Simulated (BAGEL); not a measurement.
# HF/6-31G(d) (density fitting with qzvpp-jkfit, spherical functions) run of CH2BFN− (SMILES N#C[BH2-]F)

Aim: the vertical ionisation energy of CH2BFN− at HF/6-31G* (density fitting with qzvpp-jkfit, spherical functions), from 2 runs. 

Program for the calculation: BAGEL 1.2.2.

5 further runs of the same task are left out: 4 that didn't finish, 1 set aside as unsound or not needed.

## (1) The structure to begin with

CH2BFN−: 6 atoms, total charge -1, spin state singlet. SMILES: `N#C[BH2-]F`. Geometry: relaxed at GFN2-xTB.

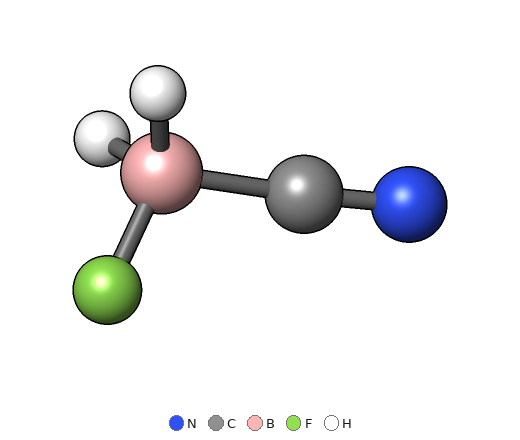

Viewed from a chosen angle; nitrogen blue, carbon grey, boron pink, fluorine green, hydrogen white.

## (2) A single-point energy at HF/6-31G(d) (density fitting with qzvpp-jkfit, spherical functions)

hf.json

```json
{ "bagel" : [

{
  "title" : "molecule",
  "basis" : "6-31gs.json",
  "df_basis" : "qzvpp-jkfit",
  "angstrom" : "true",
  "geometry" : [
    { "atom" : "N", "xyz" : [    0.722410,   -1.937290,    0.820490 ] },
    { "atom" : "C", "xyz" : [    0.334710,   -0.937190,    0.389970 ] },
    { "atom" : "B", "xyz" : [   -0.120860,    0.456860,   -0.171960 ] },
    { "atom" : "F", "xyz" : [   -1.451330,    0.359680,   -0.727330 ] },
    { "atom" : "H", "xyz" : [    0.651130,    0.794000,   -1.057090 ] },
    { "atom" : "H", "xyz" : [   -0.136070,    1.263930,    0.745910 ] }
  ]
},
{ "title" : "hf", "charge" : -1 },
{ "title" : "print", "file" : "orbitals.molden", "orbitals" : "true" }

]}
```

The basis set 6-31G* is read from a file made from the Basis Set Exchange's data (not shown).

Launch:

```bash
$ BAGEL_NUM_THREADS=1 BAGEL hf.json > hf.out
```

Standard output:

```text
* using 1 threads per process

  ===============================================================
  ===============================================================

  *** Geometry ***

  { "atom" : "N", "xyz" : [      1.365157,     -3.660948,      1.550501 ] },
  { "atom" : "C", "xyz" : [      0.632510,     -1.771032,      0.736936 ] },
  { "atom" : "B", "xyz" : [     -0.228392,      0.863340,     -0.324957 ] },
  { "atom" : "F", "xyz" : [     -2.742616,      0.679697,     -1.374455 ] },
  { "atom" : "H", "xyz" : [      1.230457,      1.500443,     -1.997611 ] },
  { "atom" : "H", "xyz" : [     -0.257135,      2.388482,      1.409566 ] },

  Number of auxiliary basis functions:      340

  Since a DF basis is specified, we compute 2- and 3-index integrals:
    o Being stored without compression. Storage requirement is 0.010 GB

  Number of basis functions:       60
  Number of electrons      :       29

    * METHOD: MOLECULE                             0.10

  *** RHF ***

  === Nuclear Repulsion ===
    87.6306700846

      * DIIS with orbital gradients will be used.

  === RHF iteration (6-31gs.json) ===
      0       -217.46469033          0.02686555           0.02
      1       -217.58918351          0.02042292           0.02
      2       -217.67951762          0.00276012           0.02
      3       -217.68152561          0.00124839           0.02
      4       -217.68192739          0.00021798           0.02
      5       -217.68194417          0.00006576           0.02
      6       -217.68194589          0.00001920           0.02
      7       -217.68194608          0.00000375           0.02
      8       -217.68194609          0.00000174           0.02
      9       -217.68194609          0.00000109           0.02
     10       -217.68194609          0.00000048           0.02
     11       -217.68194609          0.00000019           0.02
     12       -217.68194609          0.00000009           0.02
     13       -217.68194609          0.00000004           0.02
     14       -217.68194609          0.00000001           0.02
     15       -217.68194609          0.00000001           0.02
    * SCF iteration converged.

    * Permanent dipole moment:
           (    0.244792,    -0.047857,     0.120096) a.u.

    * METHOD: HF                                   0.34

    * METHOD: PRINT                                0.01

  ===============================================================
```

It took 0.56 s on 1 thread of Arm Neoverse V1, shared host; peak memory 0.081 GiB.

## (3) Doublet neutral CH2BFN

input.json

```json
{ "bagel" : [

{
  "title" : "molecule",
  "basis" : "6-31gs.json",
  "df_basis" : "qzvpp-jkfit",
  "angstrom" : "true",
  "geometry" : [
    { "atom" : "N", "xyz" : [    0.722410,   -1.937290,    0.820490 ] },
    { "atom" : "C", "xyz" : [    0.334710,   -0.937190,    0.389970 ] },
    { "atom" : "B", "xyz" : [   -0.120860,    0.456860,   -0.171960 ] },
    { "atom" : "F", "xyz" : [   -1.451330,    0.359680,   -0.727330 ] },
    { "atom" : "H", "xyz" : [    0.651130,    0.794000,   -1.057090 ] },
    { "atom" : "H", "xyz" : [   -0.136070,    1.263930,    0.745910 ] }
  ]
},
{
  "title" : "uhf",
  "nopen" : 1
},
{
  "title" : "print",
  "file" : "orbitals.molden",
  "orbitals" : "true"
}

]}
```

The basis set 6-31G* is read from a file made from the Basis Set Exchange's data (not shown).

Launch:

```bash
$ BAGEL_NUM_THREADS=1 BAGEL input.json > input.out
```

Standard output:

```text
* using 1 threads per process

  ===============================================================
  ===============================================================

  *** Geometry ***

  { "atom" : "N", "xyz" : [      1.365157,     -3.660948,      1.550501 ] },
  { "atom" : "C", "xyz" : [      0.632510,     -1.771032,      0.736936 ] },
  { "atom" : "B", "xyz" : [     -0.228392,      0.863340,     -0.324957 ] },
  { "atom" : "F", "xyz" : [     -2.742616,      0.679697,     -1.374455 ] },
  { "atom" : "H", "xyz" : [      1.230457,      1.500443,     -1.997611 ] },
  { "atom" : "H", "xyz" : [     -0.257135,      2.388482,      1.409566 ] },

  Number of auxiliary basis functions:      340

  Since a DF basis is specified, we compute 2- and 3-index integrals:
    o Being stored without compression. Storage requirement is 0.010 GB

  Number of basis functions:       60
  Number of electrons      :       29

    * METHOD: MOLECULE                             0.10

  *** Open-shell HF ***

  === Nuclear Repulsion ===
    87.6306700846

      * DIIS with orbital gradients will be used.

  === UHF iteration (6-31gs.json) ===
      0       -217.25896106          0.05842731           0.03
      1       -217.36144079          0.05084484           0.03
      2       -217.39907485          0.04365008           0.03
      3       -217.50387164          0.00334082           0.03
      4       -217.50532699          0.00138910           0.03
      5       -217.50609552          0.00039422           0.03
      6       -217.50649943          0.00022303           0.03
      7       -217.50679428          0.00018020           0.03
      8       -217.50700132          0.00017195           0.03
      9       -217.50713583          0.00017137           0.03
     10       -217.50723946          0.00016723           0.03
     11       -217.50751773          0.00015339           0.03
     12       -217.50799772          0.00007104           0.03
     13       -217.50800962          0.00002598           0.03
     14       -217.50801996          0.00001203           0.04
     15       -217.50801938          0.00000806           0.03
     16       -217.50802250          0.00000403           0.03
     17       -217.50802348          0.00000340           0.03
     18       -217.50802441          0.00000338           0.03
     19       -217.50802509          0.00000304           0.04
     20       -217.50802616          0.00000255           0.03
     21       -217.50802678          0.00000218           0.03
     22       -217.50802711          0.00000199           0.03
     23       -217.50802729          0.00000179           0.03
     24       -217.50802746          0.00000144           0.03
     25       -217.50802765          0.00000080           0.03
     26       -217.50802769          0.00000044           0.03
     27       -217.50802769          0.00000033           0.03
     28       -217.50802769          0.00000017           0.03
     29       -217.50802769          0.00000010           0.03
     30       -217.50802769          0.00000007           0.03
     31       -217.50802769          0.00000005           0.03
     32       -217.50802769          0.00000003           0.03
     33       -217.50802769          0.00000002           0.03
     34       -217.50802769          0.00000002           0.03
     35       -217.50802769          0.00000001           0.03
    * SCF iteration converged.

    * S^2 (UHF) is 0.8937

    * Permanent dipole moment:
           (   -0.461929,    -1.101681,     0.083964) a.u.

    * METHOD: UHF                                  1.31

    * METHOD: PRINT                                0.01

  ===============================================================
```

Wall time 1.6 s (1 thread of Arm Neoverse V1, shared host); peak memory 0.081 GiB.

## (4) Summary of results

At HF/6-31G* (density fitting with qzvpp-jkfit, spherical functions):

```
                                                              quantity          value
                                         singlet CH2BFN−: total energy  -217.68195 Eh
                                          singlet CH2BFN−: HOMO energy       -5.69 eV
                                          singlet CH2BFN−: LUMO energy       10.60 eV
singlet CH2BFN−: HOMO–LUMO gap (to an unbound level, set by the basis)       16.29 eV
                                  doublet neutral CH2BFN: total energy  -217.50803 Eh
                                 doublet neutral CH2BFN: dipole moment         3.04 D
                                          doublet neutral CH2BFN: ⟨S²⟩          0.894
                   vertical detachment energy (to the doublet neutral)       4.733 eV
```

In words: Removing an electron at fixed nuclei costs 4.73 eV (109 kcal/mol). The negative HOMO energy of the first species, 5.69 eV, lies 0.96 eV above that difference. ⟨S²⟩ (doublet neutral CH2BFN) is 0.89 where a pure doublet has 0.75: the reference is spin-contaminated.
